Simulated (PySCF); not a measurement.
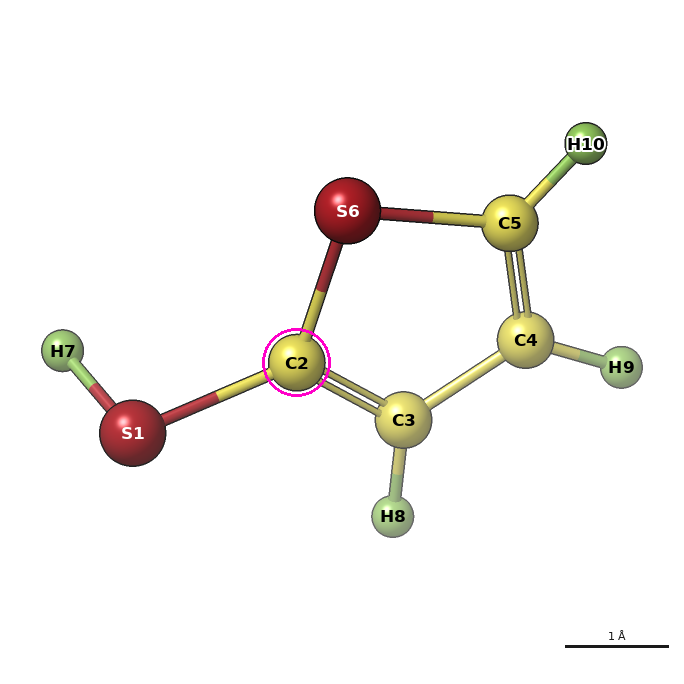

Orthographic view. Depth is shown by fading: the farther an atom, the more it takes the colour of the background. The computed structure is the end point of a PBE0-D3(BJ)/def2-SVP optimisation. No frequency run is at hand to confirm it as a minimum.

### Which atoms are bonded to the circled atom?

The circled atom is C2; it is bonded to S1, C3, S6.

### What is the shortest path along bonds from the circled atom to H10?

C2–S6–C5–H10, 3 bonds; through space the two are 3.54 Å apart.

### Which atom is nearest the viewer?

S6, 1.1 Å in front of the mean position.

### Of S1 and H7, which is nearer the viewer?

S1; the bond to H7 points away from the viewer, so it looks shorter than its 1.35 Å.

Timing: the PBE0-D3(BJ)/def2-SVP geometry optimisation behind this (10 atoms in its input) took 62 s of wall time on one thread of Arm Neoverse V1, with a peak memory of 0.45 GiB. The host was shared, so the time is rough.
